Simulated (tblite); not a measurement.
# Run report: C6H9ClSi, geometry relaxation

C6H9ClSi, computed with GFN2-xTB geometry optimisation, gas phase (tblite 0.8.0).

It belongs to a series of runs on one base structure; here: H on C replaced by allyl.

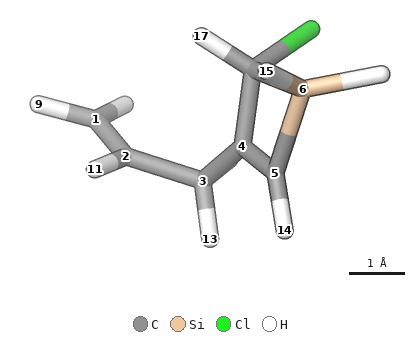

**Figure 1.** The starting structure (stick view, seen at a tilt; atoms are numbered from 1 in the order of the input).

**Input file**
```
{"job": {"kind": "relax", "xc": "GFN2-xTB", "basis": "xTB"}, "charge": 0, "multiplicity": 1}
C      2.752700    -0.932000     0.210600
C      1.774400    -0.275600    -0.440400
C      0.447800    -0.873400    -0.695100
C     -0.621000     0.017600    -0.033300
C     -1.610200     0.662700    -0.488300
Si    -2.208100     1.338200     1.067600
C     -0.747400     0.323100     1.390100
Cl    -1.176000    -1.167900     2.327000
H      3.688200    -0.374600     0.339700
H      2.633300    -1.941600     0.598400
H      1.937200     0.745900    -0.800900
H      0.388800    -1.867800    -0.194100
H      0.159500    -0.916900    -1.745600
H     -2.004500     0.800100    -1.533000
H     -2.054300     2.810000     1.242000
H     -3.514600     0.832300     1.536100
H      0.147100     0.831800     1.858600
```

The first line tells a small driver script what to run in tblite; the rest is the geometry in Å.

Run on 1 CPU thread, shared host.

Run as:
```bash
OMP_NUM_THREADS=1 python <driver script> task.json out
```

**What the program printed**
```
step      E/eV     max force
  0    -642.06627    7.503
  1    -642.40694    5.484
  2    -642.73773    1.171
  3    -642.77995    0.787
  4    -642.82534    0.983
  5    -642.86441    0.544
  6    -642.87882    0.302
  7    -642.88905    0.258
  8    -642.89657    0.278
  9    -642.90053    0.165
 10    -642.90317    0.111
 11    -642.90548    0.152
 12    -642.90756    0.140
 13    -642.90893    0.085
 14    -642.90971    0.069
 15    -642.91018    0.063
 16    -642.91053    0.048
 17    -642.91082    0.050
 18    -642.91111    0.042
 19    -642.91143    0.065
 20    -642.91170    0.054
 21    -642.91186    0.037
 22    -642.91196    0.032
 23    -642.91206    0.035
 24    -642.91220    0.048
 25    -642.91236    0.043
 26    -642.91250    0.027
 27    -642.91262    0.024
 28    -642.91274    0.029
 29    -642.91285    0.037
 30    -642.91295    0.032
 31    -642.91303    0.025
 32    -642.91310    0.026
 33    -642.91319    0.026
 34    -642.91331    0.031
 35    -642.91342    0.028
 36    -642.91352    0.021
 37    -642.91360    0.021
 38    -642.91370    0.030
 39    -642.91382    0.032
 40    -642.91395    0.031
 41    -642.91407    0.033
 42    -642.91417    0.023
 43    -642.91425    0.023
 44    -642.91432    0.018
 45    -642.91437    0.024
 46    -642.91443    0.026
 47    -642.91449    0.025
 48    -642.91455    0.019
 49    -642.91460    0.016
 50    -642.91464    0.018
 51    -642.91468    0.023
 52    -642.91475    0.027
 53    -642.91482    0.022
 54    -642.91488    0.024
 55    -642.91495    0.020
 56    -642.91501    0.024
 57    -642.91508    0.024
 58    -642.91515    0.021
 59    -642.91522    0.020
 60    -642.91528    0.022
 61    -642.91534    0.024
 62    -642.91540    0.021
 63    -642.91545    0.018
 64    -642.91550    0.016
 65    -642.91554    0.017
 66    -642.91559    0.021
 67    -642.91564    0.023
 68    -642.91569    0.020
 69    -642.91572    0.013
 70    -642.91574    0.010
```

**Trajectory as extended XYZ (Å, eV, eV/Å), 13 of the 71 frames kept, from step=0 to step=70**
```
17
Properties=species:S:1:pos:R:3:forces:R:3 step=0 energy=-642.06627
C     2.7527   -0.9320    0.2106   -0.5200   1.3100  -0.6790
C     1.7744   -0.2756   -0.4404    1.3350  -0.6170   0.4560
C     0.4478   -0.8734   -0.6951   -1.5660   0.3160   1.1170
C    -0.6210    0.0176   -0.0333    4.3440  -3.1740   0.3130
C    -1.6102    0.6627   -0.4883   -4.2490   2.2810  -5.7480
Si   -2.2081    1.3382    1.0676   -3.5170   2.8750   1.3520
C    -0.7474    0.3231    1.3901    3.2110  -1.0730   2.8980
Cl   -1.1760   -1.1679    2.3270    0.4010   0.1420   0.0910
H     3.6882   -0.3746    0.3397   -0.3280  -0.7210   0.1920
H     2.6333   -1.9416    0.5984    0.1630   0.4910  -0.1710
H     1.9372    0.7459   -0.8009   -0.0740  -0.4390   0.1220
H     0.3888   -1.8678   -0.1941    0.0120   0.5040  -0.5510
H     0.1595   -0.9169   -1.7456    0.2990  -0.2070  -0.0550
H    -2.0045    0.8001   -1.5330    0.7490  -0.4060   0.8330
H    -2.0543    2.8100    1.2420   -0.0280  -0.4750   0.0340
H    -3.5146    0.8323    1.5361    0.3760   0.1270  -0.0010
H     0.1471    0.8318    1.8586   -0.6080  -0.9340  -0.2050
17
Properties=species:S:1:pos:R:3:forces:R:3 step=6 energy=-642.87882
C     2.7508   -0.8938    0.1972   -0.0900   0.0080  -0.0540
C     1.7719   -0.2879   -0.4475    0.1480   0.1000   0.2430
C     0.4018   -0.8510   -0.6636    0.0610  -0.0820  -0.0600
C    -0.6340    0.0214   -0.0362    0.1030  -0.1030  -0.0160
C    -1.6617    0.6990   -0.5710   -0.0100   0.0170   0.0050
Si   -2.2815    1.4009    1.0544   -0.0930   0.0660   0.0810
C    -0.7218    0.3125    1.4417   -0.0260   0.0620  -0.0620
Cl   -1.1115   -1.1746    2.3632    0.1470   0.0130   0.0410
H     3.7034   -0.4277    0.3649    0.0970   0.0790  -0.0580
H     2.6494   -1.8883    0.5816   -0.0740  -0.2330   0.1050
H     1.9278    0.7161   -0.8017   -0.0610   0.2340  -0.1710
H     0.3780   -1.8533   -0.2317   -0.1570  -0.0250   0.1160
H     0.2010   -0.9410   -1.7329   -0.0370   0.0610  -0.0940
H    -1.9653    0.7631   -1.6020    0.1550  -0.0940  -0.0690
H    -2.0626    2.8304    1.2641   -0.0870  -0.0180   0.0610
H    -3.5287    0.8371    1.5656    0.0770   0.1230   0.0340
H     0.1758    0.7492    1.8936   -0.1520  -0.2070  -0.1020
17
Properties=species:S:1:pos:R:3:forces:R:3 step=12 energy=-642.90756
C     2.7506   -0.8941    0.2011   -0.0170   0.0350  -0.0140
C     1.7736   -0.2707   -0.4289   -0.0630  -0.0190  -0.0530
C     0.4067   -0.8493   -0.6625   -0.0390  -0.0280   0.0040
C    -0.6371    0.0144   -0.0421    0.0910  -0.0800   0.0700
C    -1.6570    0.6969   -0.5795   -0.0730   0.0470  -0.0830
Si   -2.2840    1.4073    1.0458   -0.0500  -0.0070   0.0490
C    -0.7348    0.3000    1.4313    0.0540   0.0530   0.0560
Cl   -1.0744   -1.1796    2.3779   -0.0070  -0.0840   0.0180
H     3.7112   -0.4328    0.3537    0.0280  -0.0030  -0.0080
H     2.6353   -1.8930    0.5885   -0.0300   0.0100   0.0200
H     1.9122    0.7313   -0.8187    0.0110  -0.0260   0.0410
H     0.3484   -1.8471   -0.2178    0.0310   0.0090  -0.0040
H     0.2103   -0.9300   -1.7364    0.0370   0.0070   0.0110
H    -1.9218    0.7403   -1.6224    0.0270   0.0280  -0.0500
H    -2.0868    2.8368    1.2853   -0.0270  -0.0510   0.0090
H    -3.5271    0.8655    1.5856    0.0380   0.0630  -0.0030
H     0.1678    0.7161    1.8786   -0.0130   0.0460  -0.0620
17
Properties=species:S:1:pos:R:3:forces:R:3 step=18 energy=-642.91111
C     2.7474   -0.8920    0.2004   -0.0080   0.0040   0.0050
C     1.7692   -0.2710   -0.4301   -0.0130   0.0000   0.0000
C     0.4036   -0.8533   -0.6610    0.0110   0.0070   0.0030
C    -0.6398    0.0094   -0.0395    0.0300  -0.0290  -0.0070
C    -1.6553    0.6972   -0.5837    0.0030   0.0080  -0.0100
Si   -2.2847    1.4028    1.0453   -0.0190  -0.0020  -0.0050
C    -0.7357    0.2976    1.4343    0.0190  -0.0260  -0.0230
Cl   -1.0643   -1.1907    2.3802    0.0300   0.0270  -0.0050
H     3.7120   -0.4350    0.3467   -0.0120  -0.0100  -0.0020
H     2.6251   -1.8878    0.5949    0.0020   0.0110   0.0060
H     1.9096    0.7318   -0.8156   -0.0090  -0.0200   0.0010
H     0.3517   -1.8513   -0.2157    0.0140   0.0170  -0.0270
H     0.2158   -0.9289   -1.7369   -0.0090  -0.0210   0.0290
H    -1.9045    0.7456   -1.6320    0.0080   0.0270   0.0210
H    -2.0974    2.8291    1.2927    0.0080   0.0180   0.0070
H    -3.5284    0.8827    1.5935   -0.0280  -0.0080   0.0090
H     0.1687    0.7256    1.8661   -0.0270  -0.0030  -0.0010
17
Properties=species:S:1:pos:R:3:forces:R:3 step=23 energy=-642.91206
C     2.7446   -0.8912    0.2018    0.0040  -0.0030   0.0090
C     1.7671   -0.2711   -0.4301    0.0140  -0.0040  -0.0050
C     0.4042   -0.8559   -0.6613   -0.0030  -0.0030  -0.0060
C    -0.6395    0.0056   -0.0410   -0.0260   0.0230  -0.0070
C    -1.6521    0.6992   -0.5843    0.0070   0.0030   0.0100
Si   -2.2890    1.4002    1.0453    0.0150  -0.0030  -0.0080
C    -0.7362    0.2953    1.4312   -0.0180  -0.0120   0.0120
Cl   -1.0515   -1.1907    2.3814    0.0150  -0.0070   0.0170
H     3.7105   -0.4369    0.3444   -0.0020   0.0060   0.0090
H     2.6214   -1.8849    0.6006    0.0000  -0.0010   0.0010
H     1.9070    0.7306   -0.8161   -0.0020   0.0050  -0.0150
H     0.3586   -1.8546   -0.2200   -0.0100  -0.0100   0.0190
H     0.2145   -0.9354   -1.7353   -0.0040   0.0000  -0.0220
H    -1.8967    0.7574   -1.6325   -0.0030   0.0130  -0.0030
H    -2.0987    2.8272    1.2964    0.0040  -0.0080   0.0010
H    -3.5355    0.8870    1.5974    0.0050  -0.0090  -0.0130
H     0.1643    0.7304    1.8618    0.0040   0.0100   0.0000
17
Properties=species:S:1:pos:R:3:forces:R:3 step=29 energy=-642.91285
C     2.7421   -0.8901    0.2050   -0.0110   0.0070  -0.0070
C     1.7666   -0.2736   -0.4341   -0.0180  -0.0010   0.0000
C     0.4022   -0.8591   -0.6639   -0.0030  -0.0020   0.0060
C    -0.6420    0.0038   -0.0433    0.0250  -0.0120   0.0090
C    -1.6489    0.7064   -0.5853    0.0020  -0.0040  -0.0060
Si   -2.2895    1.3967    1.0453   -0.0080   0.0010   0.0210
C    -0.7394    0.2883    1.4314    0.0120   0.0320  -0.0130
Cl   -1.0295   -1.1941    2.3926    0.0000  -0.0060  -0.0040
H     3.7076   -0.4350    0.3497   -0.0080   0.0060   0.0020
H     2.6182   -1.8825    0.6071   -0.0030   0.0040   0.0020
H     1.9050    0.7270   -0.8251    0.0080  -0.0140  -0.0040
H     0.3571   -1.8560   -0.2164   -0.0110   0.0100  -0.0070
H     0.2119   -0.9422   -1.7386    0.0010   0.0010   0.0180
H    -1.8905    0.7776   -1.6335    0.0090   0.0010  -0.0030
H    -2.0966    2.8222    1.3014    0.0010  -0.0010   0.0090
H    -3.5389    0.8842    1.5912    0.0020  -0.0100  -0.0130
H     0.1577    0.7382    1.8561    0.0010  -0.0090  -0.0120
17
Properties=species:S:1:pos:R:3:forces:R:3 step=35 energy=-642.91342
C     2.7368   -0.8882    0.2079    0.0050  -0.0030   0.0080
C     1.7627   -0.2766   -0.4370    0.0070  -0.0040  -0.0070
C     0.3990   -0.8620   -0.6632   -0.0050   0.0030  -0.0080
C    -0.6407    0.0053   -0.0432   -0.0150  -0.0080  -0.0050
C    -1.6451    0.7113   -0.5850    0.0010   0.0220  -0.0030
Si   -2.2898    1.3942    1.0483    0.0020   0.0020  -0.0160
C    -0.7373    0.2899    1.4306    0.0160  -0.0220   0.0060
Cl   -1.0131   -1.1947    2.3955   -0.0040   0.0130  -0.0100
H     3.6997   -0.4290    0.3541    0.0100  -0.0020  -0.0020
H     2.6132   -1.8785    0.6142   -0.0030  -0.0020   0.0180
H     1.9062    0.7194   -0.8368   -0.0130   0.0040  -0.0020
H     0.3497   -1.8575   -0.2139    0.0060   0.0040   0.0020
H     0.2081   -0.9466   -1.7368   -0.0120  -0.0020  -0.0090
H    -1.8799    0.7914   -1.6341   -0.0010  -0.0100   0.0030
H    -2.0952    2.8179    1.3118   -0.0110   0.0030   0.0150
H    -3.5419    0.8730    1.5788    0.0040  -0.0050  -0.0020
H     0.1606    0.7428    1.8482    0.0120   0.0090   0.0130
17
Properties=species:S:1:pos:R:3:forces:R:3 step=41 energy=-642.91407
C     2.7307   -0.8859    0.2146   -0.0030   0.0000  -0.0080
C     1.7598   -0.2825   -0.4435    0.0010   0.0060   0.0010
C     0.3943   -0.8657   -0.6667    0.0060  -0.0070   0.0040
C    -0.6394    0.0065   -0.0448    0.0140   0.0300  -0.0050
C    -1.6363    0.7235   -0.5862   -0.0030  -0.0170   0.0030
Si   -2.2873    1.3932    1.0494    0.0140   0.0020  -0.0020
C    -0.7299    0.2918    1.4290   -0.0160  -0.0050   0.0030
Cl   -0.9979   -1.1926    2.3946   -0.0030   0.0040   0.0030
H     3.6941   -0.4251    0.3574   -0.0110  -0.0090   0.0010
H     2.6055   -1.8715    0.6335   -0.0020   0.0160   0.0040
H     1.9013    0.7104   -0.8516    0.0140   0.0010  -0.0090
H     0.3445   -1.8577   -0.2115    0.0000  -0.0240  -0.0030
H     0.1971   -0.9533   -1.7390    0.0070  -0.0040  -0.0010
H    -1.8693    0.8014   -1.6357   -0.0090   0.0080   0.0000
H    -2.1018    2.8139    1.3344   -0.0130   0.0030   0.0080
H    -3.5408    0.8567    1.5625    0.0140   0.0010   0.0020
H     0.1685    0.7490    1.8432   -0.0110  -0.0060  -0.0020
17
Properties=species:S:1:pos:R:3:forces:R:3 step=47 energy=-642.91449
C     2.7262   -0.8839    0.2178    0.0000   0.0030   0.0050
C     1.7586   -0.2855   -0.4494    0.0010  -0.0030   0.0040
C     0.3927   -0.8696   -0.6683    0.0050   0.0020  -0.0060
C    -0.6361    0.0094   -0.0470   -0.0060  -0.0170   0.0020
C    -1.6318    0.7289   -0.5874    0.0110  -0.0010   0.0010
Si   -2.2833    1.3944    1.0490   -0.0030   0.0000   0.0170
C    -0.7269    0.2920    1.4276   -0.0050   0.0230  -0.0080
Cl   -0.9898   -1.1907    2.3949   -0.0080  -0.0100   0.0030
H     3.6896   -0.4241    0.3598    0.0030   0.0020  -0.0010
H     2.5973   -1.8632    0.6491   -0.0060   0.0010  -0.0010
H     1.9032    0.7038   -0.8660    0.0060  -0.0150  -0.0110
H     0.3415   -1.8622   -0.2121    0.0040   0.0170   0.0010
H     0.1934   -0.9597   -1.7399    0.0050   0.0000  -0.0050
H    -1.8656    0.8114   -1.6363   -0.0020   0.0030  -0.0040
H    -2.1118    2.8129    1.3530   -0.0020   0.0010  -0.0040
H    -3.5345    0.8461    1.5536   -0.0030  -0.0030   0.0090
H     0.1702    0.7521    1.8411    0.0000  -0.0040  -0.0020
17
Properties=species:S:1:pos:R:3:forces:R:3 step=52 energy=-642.91475
C     2.7237   -0.8820    0.2220   -0.0020  -0.0030  -0.0020
C     1.7591   -0.2879   -0.4530    0.0020   0.0020  -0.0130
C     0.3926   -0.8707   -0.6705   -0.0070   0.0050   0.0050
C    -0.6358    0.0089   -0.0481    0.0060   0.0150  -0.0030
C    -1.6287    0.7331   -0.5873   -0.0160   0.0110   0.0000
Si   -2.2822    1.3949    1.0515   -0.0070  -0.0060  -0.0120
C    -0.7258    0.2936    1.4264    0.0110  -0.0250   0.0030
Cl   -0.9888   -1.1901    2.3948   -0.0030   0.0060  -0.0030
H     3.6879   -0.4229    0.3614    0.0020  -0.0050   0.0030
H     2.5898   -1.8576    0.6595    0.0040  -0.0020   0.0150
H     1.9086    0.6950   -0.8814    0.0020   0.0080  -0.0090
H     0.3412   -1.8614   -0.2117    0.0020  -0.0020   0.0030
H     0.1938   -0.9633   -1.7422   -0.0030   0.0060   0.0070
H    -1.8638    0.8189   -1.6361    0.0060  -0.0020   0.0080
H    -2.1193    2.8132    1.3627    0.0020  -0.0070  -0.0090
H    -3.5313    0.8377    1.5523   -0.0010   0.0010   0.0080
H     0.1719    0.7527    1.8393    0.0030  -0.0020  -0.0010
17
Properties=species:S:1:pos:R:3:forces:R:3 step=58 energy=-642.91515
C     2.7193   -0.8802    0.2272    0.0060   0.0040   0.0010
C     1.7624   -0.2909   -0.4635    0.0000   0.0020   0.0150
C     0.3925   -0.8686   -0.6730    0.0060  -0.0020  -0.0060
C    -0.6337    0.0134   -0.0504    0.0000   0.0010   0.0050
C    -1.6267    0.7403   -0.5865    0.0100  -0.0160  -0.0010
Si   -2.2834    1.3916    1.0543    0.0080  -0.0030   0.0040
C    -0.7232    0.2922    1.4249   -0.0100   0.0060   0.0100
Cl   -0.9907   -1.1902    2.3932    0.0090  -0.0040  -0.0100
H     3.6861   -0.4258    0.3640    0.0040   0.0010  -0.0060
H     2.5792   -1.8470    0.6834   -0.0130   0.0160  -0.0010
H     1.9196    0.6835   -0.9095    0.0070  -0.0100   0.0040
H     0.3414   -1.8576   -0.2101   -0.0080   0.0010   0.0010
H     0.1917   -0.9645   -1.7434   -0.0160   0.0010  -0.0120
H    -1.8599    0.8299   -1.6348   -0.0050   0.0030  -0.0100
H    -2.1294    2.8094    1.3693    0.0060   0.0030  -0.0060
H    -3.5281    0.8269    1.5580   -0.0020  -0.0010   0.0010
H     0.1756    0.7499    1.8365   -0.0020  -0.0010   0.0100
17
Properties=species:S:1:pos:R:3:forces:R:3 step=64 energy=-642.91550
C     2.7157   -0.8760    0.2337   -0.0100   0.0010   0.0030
C     1.7650   -0.2943   -0.4718    0.0030  -0.0020  -0.0090
C     0.3919   -0.8672   -0.6765    0.0030   0.0010   0.0030
C    -0.6302    0.0176   -0.0513   -0.0040  -0.0030   0.0000
C    -1.6236    0.7447   -0.5864    0.0040   0.0050   0.0060
Si   -2.2832    1.3877    1.0565    0.0020   0.0040   0.0100
C    -0.7207    0.2913    1.4251   -0.0040   0.0100  -0.0060
Cl   -0.9856   -1.1944    2.3878    0.0050  -0.0150  -0.0030
H     3.6863   -0.4274    0.3645   -0.0110  -0.0010  -0.0030
H     2.5627   -1.8307    0.7099    0.0030  -0.0020   0.0060
H     1.9329    0.6690   -0.9366   -0.0040   0.0030  -0.0060
H     0.3371   -1.8542   -0.2094    0.0020   0.0000  -0.0070
H     0.1827   -0.9650   -1.7457    0.0110   0.0030   0.0060
H    -1.8554    0.8419   -1.6348    0.0000  -0.0120   0.0040
H    -2.1358    2.8055    1.3745    0.0060   0.0010  -0.0030
H    -3.5245    0.8151    1.5611    0.0030   0.0030  -0.0050
H     0.1777    0.7484    1.8387   -0.0090   0.0030   0.0040
17
Properties=species:S:1:pos:R:3:forces:R:3 step=70 energy=-642.91574
C     2.7109   -0.8729    0.2390    0.0030   0.0000  -0.0020
C     1.7663   -0.2963   -0.4785   -0.0040   0.0010   0.0010
C     0.3914   -0.8655   -0.6783   -0.0030  -0.0010  -0.0020
C    -0.6284    0.0204   -0.0507    0.0050  -0.0010   0.0000
C    -1.6214    0.7485   -0.5845   -0.0050  -0.0040  -0.0010
Si   -2.2822    1.3868    1.0600   -0.0040   0.0010  -0.0090
C    -0.7202    0.2902    1.4262    0.0070  -0.0040  -0.0010
Cl   -0.9798   -1.2024    2.3806   -0.0010  -0.0020   0.0020
H     3.6837   -0.4284    0.3638    0.0030   0.0040   0.0070
H     2.5521   -1.8196    0.7292   -0.0010  -0.0010   0.0030
H     1.9404    0.6596   -0.9562   -0.0030  -0.0010  -0.0040
H     0.3356   -1.8526   -0.2116    0.0030  -0.0010  -0.0010
H     0.1806   -0.9630   -1.7469    0.0000   0.0030  -0.0020
H    -1.8535    0.8433   -1.6330   -0.0030   0.0000   0.0050
H    -2.1356    2.8053    1.3752    0.0040  -0.0010   0.0050
H    -3.5221    0.8097    1.5618   -0.0030   0.0070  -0.0010
H     0.1753    0.7490    1.8436    0.0040  -0.0010   0.0010
```

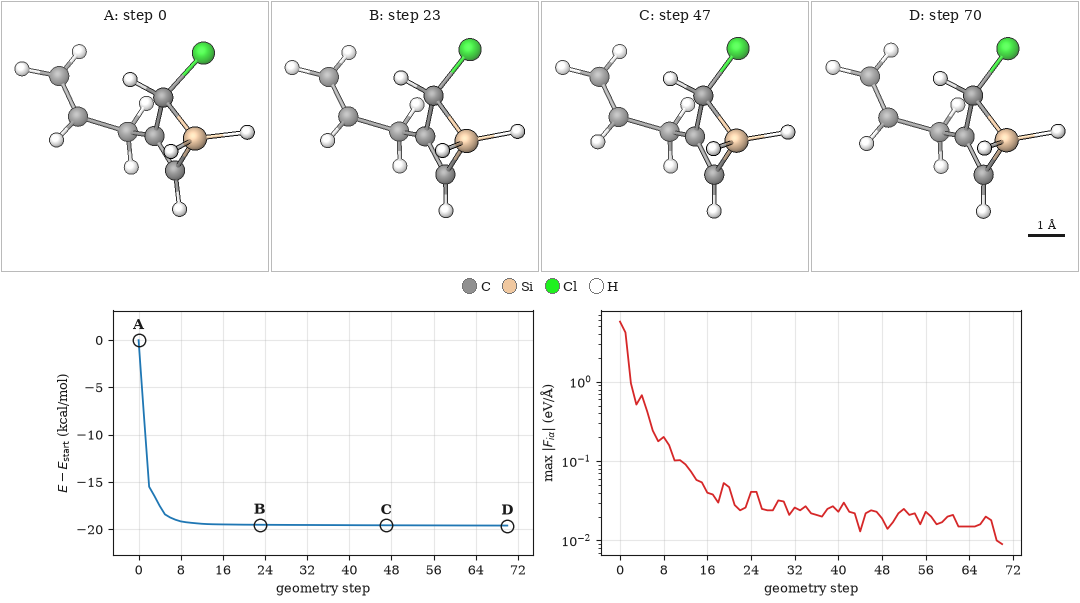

**Figure 2.** Frames of the relaxation (ball-and-stick view, seen at a tilt) above the curves, on which the letters mark them (steps are counted from 0).

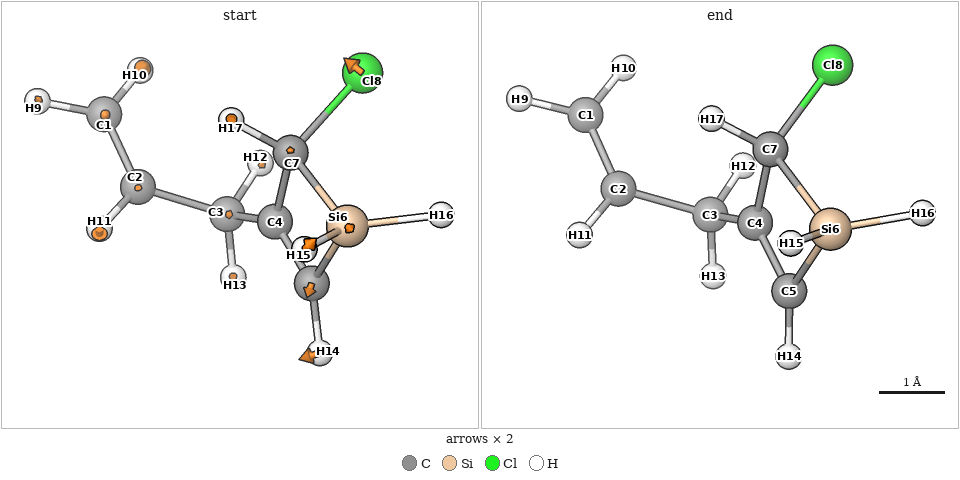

**Figure 3.** Before (left) and after (right) the relaxation, at one scale (ball-and-stick view, seen at a tilt). The orange arrows give the displacements, magnified 2 times. The largest move after the best rigid fit is that of Cl8, 0.21 Å. Largest moves by element: Cl 0.21 Å, H 0.20 Å, C 0.13 Å, Si 0.09 Å. Among the contacts that change: Si6–C7 1.808 → 1.943 Å, C5–Si6 1.799 → 1.884 Å, C4–C5 1.266 → 1.342 Å, C3–C4 1.541 → 1.490 Å. Among the angles that change: Si6–C5–H14 129.9° → 138.1°, C2–C1–H9 115.4° → 122.0°, Si6–C7–Cl8 111.3° → 117.0°. The energy falls by 19.6 kcal/mol in 70 geometry steps. The largest force component goes from 5.7 to 0.009 eV/Å. (Atoms are counted from 1 in the order of the input.)

**Summary**

- outcome: converged
- total energy: −642.9157 eV
- wall time: 0.58 s
- peak memory: 0.18 GiB

Hardware used: one thread of Arm Neoverse V1. The machine was shared with other jobs.
